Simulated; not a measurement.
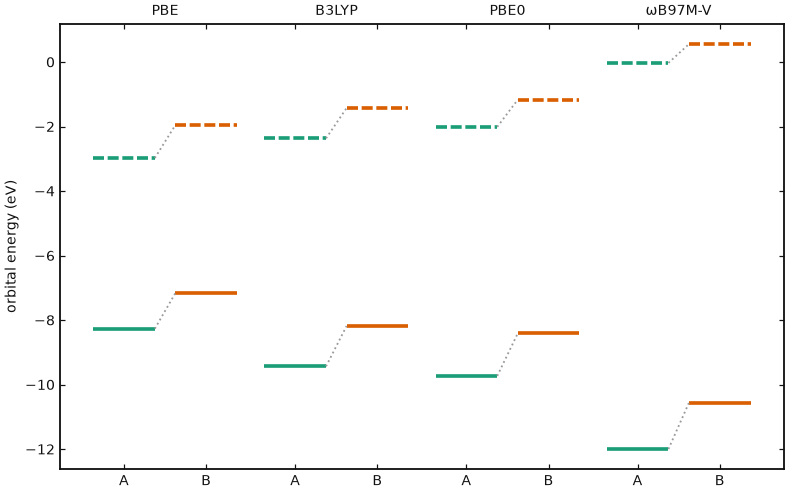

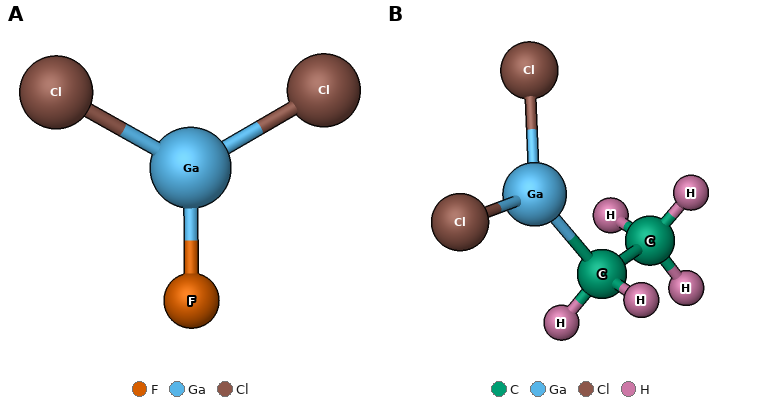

One change: A, GaCl₂F (SMILES [F][Ga]([Cl])[Cl]), becomes B, C₂H₅Cl₂Ga (SMILES C[CH2][Ga]([Cl])[Cl]). F on Ga is replaced by C₂H₅. HOMO (solid) and LUMO (dashed) computed in def2-TZVPP at PBE0-D4/def2-TZVP geometries, both minima by their frequencies, gas phase. Empty levels above zero depend strongly on the basis.

### What does the change do to HOMO and LUMO?

PBE: the HOMO rises by 1.10 eV, the LUMO rises by 1.02 eV, and the separation goes from 5.29 to 5.21 eV. B3LYP: the HOMO rises by 1.25 eV, the LUMO rises by 0.94 eV, and the separation goes from 7.07 to 6.76 eV. PBE0: the HOMO rises by 1.32 eV, the LUMO rises by 0.84 eV, and the separation goes from 7.72 to 7.24 eV. ωB97M-V: the HOMO rises by 1.44 eV, the LUMO rises by 0.59 eV, and the separation goes from 11.97 to 11.12 eV.

### Do the functionals agree on the effect?

They agree on the direction for both levels; the HOMO shift lies between 1.10 and 1.44 eV and the LUMO shift between 0.59 and 1.02 eV, while the separations themselves differ by up to 6.7 eV between functionals.

Caveats: one conformer of each flexible molecule.
